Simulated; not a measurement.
Geometry relaxation of Li₂CaS₂ (part 1 of 3)

Li₂CaS₂ (P1, 10 atoms in the cell), computed with DFT, PBEsol, plane waves, PAW, no spin polarisation.

The structure was built on a prototype by a generator; it need not be a known phase.

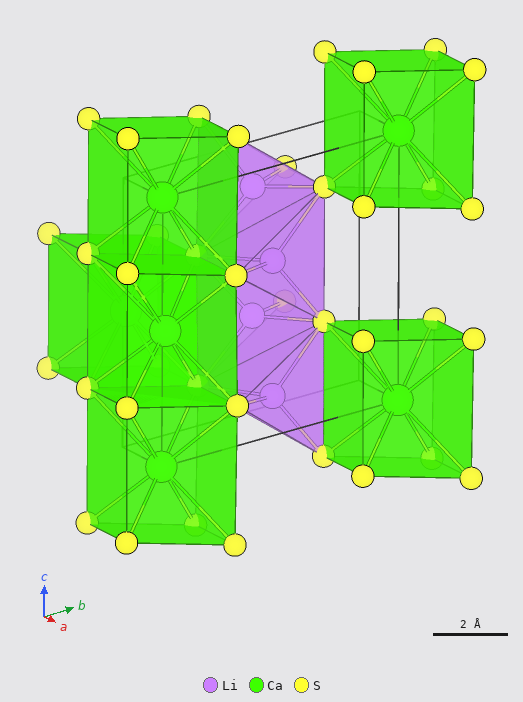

Figure 1. The input geometry (polyhedral view of the cell of the calculation, set on other vectors, seen slightly off an axis; polyhedra are completed across the faces of the cell). An atom can appear more than once, as a periodic image.

## Key numbers

- outcome: converged
- space group (tolerance 0.01 Å): P1 (1) → C2/m (12)
- electrons treated: 56
- free energy: −7954.7567 eV
- Fermi energy: 6.071 eV
- pressure: 0.02 GPa
- final volume: 176.65 Å³
- largest force (length of the vector) at the end: 0.002 eV/Å
- final cell: a = 15.153 Å, b = 6.278 Å, c = 6.728 Å, α = 145.78°, β = 149.50°, γ = 50.22°
- hardware: 2 threads of Arm Neoverse V1, 24 GiB of memory available, shared host
- wall time: 6.7 min (CPU time 13 min)
- peak memory: 0.83 GiB

## Input
```yaml
crystal:
  lattice:
    - [-3.8347183354, 3.7752955262, 12.4050224374]
    - [1.8267849364, -1.8570491861, 6.1666350738]
    - [1.8935360239, 1.8332279275, -6.193451233]
  atoms:
    - { symbol: Li, position: [0.3750322407, 0.2830823352, 0.5300884288] }
    - { symbol: Li, position: [0.135428004, 0.7799249658, 0.5495885787] }
    - { symbol: Ca, position: [0.000245178, -0.014801707, -0.0150379587] }
    - { symbol: S, position: [0.3224507878, 0.6281390056, 0.0255442198] }
    - { symbol: S, position: [0.1703677125, 0.388555736, -0.0151030875] }
    - { symbol: Li, position: [0.8788647313, 0.2745382335, 0.5256183543] }
    - { symbol: Li, position: [0.6213813914, 0.7372808045, 0.4709856085] }
    - { symbol: Ca, position: [0.4983517481, 0.00760682, -0.0091748022] }
    - { symbol: S, position: [0.8091555185, 0.6248525701, -0.0148170302] }
    - { symbol: S, position: [0.6724451785, 0.3676249732, -0.035548457] }
kpoints:
  mp_grid: { grid: [6, 6, 6] }
hamiltonian:
  xc: pbesol
scf:
  occupations: { method: fermi_dirac, width: 0.05 }
relax:
  f_tol: 0.01
  cell: {}
  max_steps: 120
```

Command:
```bash
dft run input.yaml --threads 2 --pin off --max-ram 2211MiB --backend cpu --events-out ev --progress --plain --runs-dir out
```

## Log
```
basis.fft_grid_basis auto: the FFT boxes are laid along the combinations [[1, 0, 2], [0, 1, 1], [0, -1, 0]] of the cell's own vectors, 7.442, 3.720 and 6.694 Å long. The dense box has 50×25×45 points. Along the cell's own vectors, as sized, it would have 96×45×45, 3.46 times as many. basis.fft_grid_basis: typed keeps the cell's own vectors: state it where this run's energies or levels are differenced outside the engine with another run's, or held beside a run that keeps those vectors.
Engine: dft, aarch64-unknown-linux-gnu
Pseudopotentials: kind: paw
Pseudopotential: Li, paw, valence charge 3, recommended cutoff 420 eV (normal), Li.paw
Pseudopotential: Ca, paw, valence charge 10, recommended cutoff 420 eV (normal), Ca.paw
Pseudopotential: S, paw, valence charge 6, recommended cutoff 420 eV (normal), S.paw
Functional definition: PBEsol
  exchange = pbesol_x
  correlation = pbesol_c
Crystal: 10 atoms, lattice volume = 171.207 Å³
Basis set: ecut = 420 eV, 3347 PW (Γ), FFT grids on a1+2a3, a2+a3, −a2, exchange–correlation on 100×50×90 points (8 copies of the dense FFT grid, shifted against one another)
Bands: 38, of which v1, the nominal top of the filled ones, is band 28 counted from 1 (27 counted from 0)
Symmetry: 1 space group operations
Space group: P1 (ITA 1), of the structure as read, at distance tolerance 5.6e-5 Å
k-points: 112 of 216 (time reversal used)
Non-local potential: Li, projectors of the file, l = 0: 3, l = 1: 2, l = 2: 1
Non-local potential: Ca, projectors of the file, l = 0: 3, l = 1: 2, l = 2: 2
Non-local potential: S, projectors of the file, l = 0: 2, l = 1: 2, l = 2: 2
PAW form: soft (Blöchl's): semilocal exchange-correlation on the pseudo side does not see the compensation charge
PAW frozen core: Ca, regenerated for the run's functional, and the local potential with it (the file was generated under x = pbe(κ = 0.804, μ = 0.2195149727645171), c = pbe(β = 0.06672455060314922))
PAW frozen core: S, regenerated for the run's functional, and the local potential with it (the file was generated under x = pbe(κ = 0.804, μ = 0.2195149727645171), c = pbe(β = 0.06672455060314922))
PAW one-centre angular grid: Li, 110 points (default); XC on 64 Gauss nodes
PAW one-centre angular grid: Ca, 110 points (default); XC on 64 Gauss nodes
PAW one-centre angular grid: S, 110 points (default); XC on 64 Gauss nodes
Initial density: superposition of atomic densities (neutral atoms: chi_scale 0, normalization atom), corrected by the library's trained network
Initial wavefunctions: pseudopotential atomic-orbital guess
Functional: x = pbesol(κ = 0.804, μ = 0.12345679012345678), c = pbesol(β = 0.046)
SCF iter   1: F=—  HF=-7954.302890 eV  |F-HF|=—  |Δ(HF+E_count)|=         —  Δρ=3.92e-3  dr2=4.25e-2  ethr=1.77e-3  ⟨swp⟩=9.6  Hψ=24948  notcnv=0  defer=47
preconditioner: auto → Resta (q_TF=auto, 2.265 Å⁻¹)  ε∞=4.5  [insulator: Δε(μ)=2.131 eV  Ē_g=8.576 eV  σ=0.050 eV  W_gap=1.00  n_scr=30 (ndim 8)  ℏωp=16.1 eV  f_vac=0.000  D(μ)=0.00/eV (n_scr^D=0)  ε∞_Penn≈4.5]
SCF iter   2: F=—  HF=-7954.291332 eV  |F-HF|=—  |Δ(HF+E_count)|=   1.16e-2  Δρ=1.83e-3  dr2=8.44e-3  ethr=7.59e-5  ⟨swp⟩=2.6  Hψ=6810  notcnv=0  defer=279
SCF iter   3: F=—  HF=-7954.289134 eV  |F-HF|=—  |Δ(HF+E_count)|=   2.20e-3  Δρ=4.83e-4  dr2=4.90e-4  ethr=1.51e-5  ⟨swp⟩=2.0  Hψ=5529  notcnv=0  defer=279
SCF iter   4: F=—  HF=-7954.289061 eV  |F-HF|=—  |Δ(HF+E_count)|=   7.31e-5  Δρ=2.05e-4  dr2=7.38e-5  ethr=8.75e-7  ⟨swp⟩=2.0  Hψ=4979  notcnv=0  defer=279
SCF iter   5: F=—  HF=-7954.289027 eV  |F-HF|=—  |Δ(HF+E_count)|=   3.40e-5  Δρ=2.98e-5  dr2=2.16e-6  ethr=1.32e-7  ⟨swp⟩=2.0  Hψ=5058  notcnv=0  defer=279
SCF iter   6: F=—  HF=-7954.289028 eV  |F-HF|=—  |Δ(HF+E_count)|=   9.76e-7  Δρ=7.51e-6  dr2=1.31e-7  ethr=3.86e-9  ⟨swp⟩=2.0  Hψ=4991  notcnv=0  defer=279
SCF iter   7: F=-7954.289028 eV  HF=-7954.289028 eV  |F-HF|=1.16e-9  |Δ(HF+E_count)|=   7.37e-8  Δρ=1.65e-6  dr2=5.30e-9  ethr=1.79e-10  ⟨swp⟩=4.0  Hψ=12989  notcnv=0
SCF 1 converged in 7 iterations: F = -7954.289028 eV  dr2 = 5.30e-9
  greatest PAW one-centre occupation: 1.000 electrons in one spin orbital (limit 2), on the Li atom at site 6 (counted from 0), in its partial waves of l = 0
relax step   1: F+E_penalty+E_count = -7954.28902799 eV  Δ(F+E_penalty+E_count) = +0.000e0 eV  max|allowed force component| = 5.130e-1 eV/Å  Δτ_max = 0.0000 Å  P = -0.670 GPa  Ω = 171.207 Å³  (7 SCF iters, dr2 threshold 1.00e-7 eV, accepted)
Crystal: 10 atoms, lattice volume = 170.761 Å³
Basis set: ecut = 420 eV, 3349 PW (Γ), FFT grids on a1+2a3, a2+a3, −a2, exchange–correlation on 100×50×90 points (8 copies of the dense FFT grid, shifted against one another)
Initial density: handed on by an earlier stage of this run
Initial wavefunctions: those handed on with the density
iter 1 solved again at ethr=1.50e-4 eV; its pass at ethr=3.10e-3 eV (dr2=8.38e-2 eV) is discarded
SCF iter   1: F=—  HF=-7954.374357 eV  |F-HF|=—  |Δ(HF+E_count)|=         —  Δρ=6.05e-3  dr2=8.53e-2  ethr=1.50e-4  ⟨swp⟩=2.0  Hψ=24291  notcnv=0
preconditioner: auto → Resta (q_TF=auto, 2.266 Å⁻¹)  ε∞=4.5  [insulator: Δε(μ)=2.398 eV  Ē_g=8.605 eV  σ=0.050 eV  W_gap=1.00  n_scr=32 (ndim 8)  ℏωp=16.1 eV  f_vac=0.000  D(μ)=0.00/eV (n_scr^D=0)  ε∞_Penn≈4.5]
SCF iter   2: F=—  HF=-7954.356277 eV  |F-HF|=—  |Δ(HF+E_count)|=   1.81e-2  Δρ=2.90e-3  dr2=1.73e-2  ethr=1.50e-4  ⟨swp⟩=2.9  Hψ=7678  notcnv=0
SCF iter   3: F=—  HF=-7954.353361 eV  |F-HF|=—  |Δ(HF+E_count)|=   2.92e-3  Δρ=6.01e-4  dr2=7.29e-4  ethr=3.09e-5  ⟨swp⟩=2.0  Hψ=6205  notcnv=0
SCF iter   4: F=—  HF=-7954.353415 eV  |F-HF|=—  |Δ(HF+E_count)|=   5.42e-5  Δρ=1.09e-4  dr2=2.09e-5  ethr=1.30e-6  ⟨swp⟩=2.9  Hψ=6850  notcnv=0
SCF iter   5: F=—  HF=-7954.353421 eV  |F-HF|=—  |Δ(HF+E_count)|=   5.91e-6  Δρ=2.24e-5  dr2=1.06e-6  ethr=3.74e-8  ⟨swp⟩=2.3  Hψ=6739  notcnv=0
SCF iter   6: F=-7954.353421 eV  HF=-7954.353421 eV  |F-HF|=1.27e-8  |Δ(HF+E_count)|=   2.36e-7  Δρ=4.76e-6  dr2=5.47e-8  ethr=1.79e-9  ⟨swp⟩=4.0  Hψ=12304  notcnv=0
SCF 2 converged in 6 iterations: F = -7954.353421 eV  dr2 = 5.47e-8
  greatest PAW one-centre occupation: 1.000 electrons in one spin orbital (limit 2), on the Li atom at site 1 (counted from 0), in its partial waves of l = 0
relax step   2: F+E_penalty+E_count = -7954.35342142 eV  Δ(F+E_penalty+E_count) = -6.439e-2 eV  max|allowed force component| = 4.303e-1 eV/Å  Δτ_max = 0.1373 Å  P = -0.499 GPa  Ω = 170.761 Å³  energy of the carried Pulay correction = +8.719e-6 eV  (6 SCF iters, dr2 threshold 1.00e-6 eV, accepted)
Crystal: 10 atoms, lattice volume = 168.824 Å³
Basis set: ecut = 420 eV, 3307 PW (Γ), FFT grids on a1+2a3, a2+a3, −a2, exchange–correlation on 100×50×90 points (8 copies of the dense FFT grid, shifted against one another)
iter 1 solved again at ethr=1.86e-4 eV; its pass at ethr=3.10e-3 eV (dr2=1.04e-1 eV) is discarded
SCF iter   1: F=—  HF=-7954.507859 eV  |F-HF|=—  |Δ(HF+E_count)|=         —  Δρ=5.70e-3  dr2=1.05e-1  ethr=1.86e-4  ⟨swp⟩=1.9  Hψ=24557  notcnv=0
preconditioner: auto → Resta (q_TF=auto, 2.270 Å⁻¹)  ε∞=4.5  [insulator: Δε(μ)=2.324 eV  Ē_g=8.666 eV  σ=0.050 eV  W_gap=1.00  n_scr=32 (ndim 8)  ℏωp=16.2 eV  f_vac=0.000  D(μ)=0.00/eV (n_scr^D=0)  ε∞_Penn≈4.5]
SCF iter   2: F=—  HF=-7954.479900 eV  |F-HF|=—  |Δ(HF+E_count)|=   2.80e-2  Δρ=2.56e-3  dr2=2.01e-2  ethr=1.86e-4  ⟨swp⟩=2.2  Hψ=7680  notcnv=0
SCF iter   3: F=—  HF=-7954.474270 eV  |F-HF|=—  |Δ(HF+E_count)|=   5.63e-3  Δρ=6.24e-4  dr2=8.75e-4  ethr=3.59e-5  ⟨swp⟩=2.0  Hψ=7351  notcnv=0
SCF iter   4: F=—  HF=-7954.474192 eV  |F-HF|=—  |Δ(HF+E_count)|=   7.90e-5  Δρ=1.12e-4  dr2=1.95e-5  ethr=1.56e-6  ⟨swp⟩=2.5  Hψ=6798  notcnv=0
SCF iter   5: F=-7954.474200 eV  HF=-7954.474200 eV  |F-HF|=1.65e-7  |Δ(HF+E_count)|=   8.13e-6  Δρ=2.25e-5  dr2=9.64e-7  ethr=1.79e-9  ⟨swp⟩=3.0  Hψ=17288  notcnv=0
SCF 3 converged in 5 iterations: F = -7954.474200 eV  dr2 = 9.64e-7
relax step   3: F+E_penalty+E_count = -7954.47419979 eV  Δ(F+E_penalty+E_count) = -1.208e-1 eV  max|allowed force component| = 3.178e-2 eV/Å  Δτ_max = 0.1034 Å  P = -0.036 GPa  Ω = 168.824 Å³  energy of the carried Pulay correction = +4.683e-5 eV  (5 SCF iters, dr2 threshold 1.00e-6 eV, accepted)
Crystal: 10 atoms, lattice volume = 169.191 Å³
iter 1 solved again at ethr=1.77e-5 eV; its pass at ethr=3.10e-3 eV (dr2=9.92e-3 eV) is discarded
SCF iter   1: F=—  HF=-7954.495510 eV  |F-HF|=—  |Δ(HF+E_count)|=         —  Δρ=1.99e-3  dr2=9.95e-3  ethr=1.77e-5  ⟨swp⟩=1.7  Hψ=22045  notcnv=0
preconditioner: auto → Resta (q_TF=auto, 2.269 Å⁻¹)  ε∞=4.5  [insulator: Δε(μ)=2.305 eV  Ē_g=8.684 eV  σ=0.050 eV  W_gap=1.00  n_scr=32 (ndim 8)  ℏωp=16.1 eV  f_vac=0.000  D(μ)=0.00/eV (n_scr^D=0)  ε∞_Penn≈4.5]
SCF iter   2: F=—  HF=-7954.494213 eV  |F-HF|=—  |Δ(HF+E_count)|=   1.30e-3  Δρ=1.21e-3  dr2=3.47e-3  ethr=1.77e-5  ⟨swp⟩=1.0  Hψ=4256  notcnv=0
SCF iter   3: F=—  HF=-7954.493759 eV  |F-HF|=—  |Δ(HF+E_count)|=   4.55e-4  Δρ=1.63e-4  dr2=5.33e-5  ethr=6.20e-6  ⟨swp⟩=2.4  Hψ=5763  notcnv=0
SCF iter   4: F=—  HF=-7954.493710 eV  |F-HF|=—  |Δ(HF+E_count)|=   4.86e-5  Δρ=4.82e-5  dr2=3.18e-6  ethr=9.52e-8  ⟨swp⟩=2.1  Hψ=6466  notcnv=0
SCF iter   5: F=-7954.493712 eV  HF=-7954.493712 eV  |F-HF|=4.45e-8  |Δ(HF+E_count)|=   2.05e-6  Δρ=9.79e-6  dr2=1.75e-7  ethr=7.85e-10  ⟨swp⟩=4.0  Hψ=12970  notcnv=0
SCF 4 converged in 5 iterations: F = -7954.493712 eV  dr2 = 1.75e-7
relax step   4: F+E_penalty+E_count = -7954.49371201 eV  Δ(F+E_penalty+E_count) = -1.951e-2 eV  max|allowed force component| = 3.231e-2 eV/Å  Δτ_max = 0.0446 Å  P = +0.121 GPa  Ω = 169.191 Å³  energy of the carried Pulay correction = +3.957e-5 eV  (5 SCF iters, dr2 threshold 4.40e-7 eV, accepted)
Crystal: 10 atoms, lattice volume = 169.898 Å³
Basis set: ecut = 420 eV, 3325 PW (Γ), FFT grids on a1+2a3, a2+a3, −a2, exchange–correlation on 100×50×90 points (8 copies of the dense FFT grid, shifted against one another)
iter 1 solved again at ethr=9.88e-5 eV; its pass at ethr=3.10e-3 eV (dr2=5.53e-2 eV) is discarded
SCF iter   1: F=—  HF=-7954.573091 eV  |F-HF|=—  |Δ(HF+E_count)|=         —  Δρ=4.51e-3  dr2=5.61e-2  ethr=9.88e-5  ⟨swp⟩=1.8  Hψ=22651  notcnv=0
preconditioner: auto → Resta (q_TF=auto, 2.268 Å⁻¹)  ε∞=4.4  [insulator: Δε(μ)=2.234 eV  Ē_g=8.714 eV  σ=0.050 eV  W_gap=1.00  n_scr=32 (ndim 8)  ℏωp=16.1 eV  f_vac=0.000  D(μ)=0.00/eV (n_scr^D=0)  ε∞_Penn≈4.4]
SCF iter   2: F=—  HF=-7954.564986 eV  |F-HF|=—  |Δ(HF+E_count)|=   8.10e-3  Δρ=2.67e-3  dr2=1.76e-2  ethr=9.88e-5  ⟨swp⟩=2.1  Hψ=5381  notcnv=0
SCF iter   3: F=—  HF=-7954.562791 eV  |F-HF|=—  |Δ(HF+E_count)|=   2.20e-3  Δρ=4.42e-4  dr2=3.86e-4  ethr=3.14e-5  ⟨swp⟩=2.0  Hψ=5411  notcnv=0  defer=2
SCF iter   4: F=—  HF=-7954.562864 eV  |F-HF|=—  |Δ(HF+E_count)|=   7.25e-5  Δρ=1.02e-4  dr2=1.70e-5  ethr=6.89e-7  ⟨swp⟩=2.6  Hψ=6579  notcnv=0  defer=2
SCF iter   5: F=-7954.562875 eV  HF=-7954.562875 eV  |F-HF|=5.48e-8  |Δ(HF+E_count)|=   1.11e-5  Δρ=2.20e-5  dr2=9.48e-7  ethr=1.79e-9  ⟨swp⟩=3.0  Hψ=16305  notcnv=0
SCF 5 converged in 5 iterations: F = -7954.562875 eV  dr2 = 9.48e-7
relax step   5: F+E_penalty+E_count = -7954.56287491 eV  Δ(F+E_penalty+E_count) = -6.916e-2 eV  max|allowed force component| = 3.883e-2 eV/Å  Δτ_max = 0.1026 Å  P = +0.885 GPa  Ω = 169.898 Å³  energy of the carried Pulay correction = +2.565e-5 eV  (5 SCF iters, dr2 threshold 1.00e-6 eV, accepted)
Crystal: 10 atoms, lattice volume = 172.062 Å³
Basis set: ecut = 420 eV, 3373 PW (Γ), FFT grids on a1+2a3, a2+a3, −a2, exchange–correlation on 100×50×90 points (8 copies of the dense FFT grid, shifted against one another)
iter 1 solved again at ethr=6.43e-6 eV; its pass at ethr=3.10e-3 eV (dr2=3.60e-3 eV) is discarded
SCF iter   1: F=—  HF=-7954.600987 eV  |F-HF|=—  |Δ(HF+E_count)|=         —  Δρ=1.19e-3  dr2=3.60e-3  ethr=6.43e-6  ⟨swp⟩=2.1  Hψ=25279  notcnv=0
preconditioner: auto → Resta (q_TF=auto, 2.263 Å⁻¹)  ε∞=4.4  [insulator: Δε(μ)=2.225 eV  Ē_g=8.721 eV  σ=0.050 eV  W_gap=1.00  n_scr=32 (ndim 8)  ℏωp=16.0 eV  f_vac=0.000  D(μ)=0.00/eV (n_scr^D=0)  ε∞_Penn≈4.4]
SCF iter   2: F=—  HF=-7954.600287 eV  |F-HF|=—  |Δ(HF+E_count)|=   7.00e-4  Δρ=6.10e-4  dr2=8.07e-4  ethr=6.42e-6  ⟨swp⟩=2.0  Hψ=6727  notcnv=0
SCF iter   3: F=—  HF=-7954.600179 eV  |F-HF|=—  |Δ(HF+E_count)|=   1.08e-4  Δρ=1.33e-4  dr2=3.91e-5  ethr=1.44e-6  ⟨swp⟩=2.8  Hψ=6829  notcnv=0
SCF iter   4: F=—  HF=-7954.600185 eV  |F-HF|=—  |Δ(HF+E_count)|=   6.00e-6  Δρ=2.49e-5  dr2=1.04e-6  ethr=6.99e-8  ⟨swp⟩=2.7  Hψ=6705  notcnv=0
SCF iter   5: F=-7954.600185 eV  HF=-7954.600185 eV  |F-HF|=1.19e-8  |Δ(HF+E_count)|=   6.44e-7  Δρ=5.33e-6  dr2=5.08e-8  ethr=1.79e-9  ⟨swp⟩=4.0  Hψ=13409  notcnv=0
SCF 6 converged in 5 iterations: F = -7954.600185 eV  dr2 = 5.08e-8
relax step   6: F+E_penalty+E_count = -7954.60018525 eV  Δ(F+E_penalty+E_count) = -3.731e-2 eV  max|allowed force component| = 5.597e-2 eV/Å  Δτ_max = 0.0156 Å  P = +0.356 GPa  Ω = 172.062 Å³  energy of the carried Pulay correction = -1.663e-5 eV  (5 SCF iters, dr2 threshold 1.00e-6 eV, accepted)
Crystal: 10 atoms, lattice volume = 175.559 Å³
Basis set: ecut = 420 eV, 3441 PW (Γ), FFT grids on a1+2a3, a2+a3, −a2, exchange–correlation on 100×50×90 points (8 copies of the dense FFT grid, shifted against one another)
iter 1 solved again at ethr=3.23e-5 eV; its pass at ethr=3.10e-3 eV (dr2=1.81e-2 eV) is discarded
```
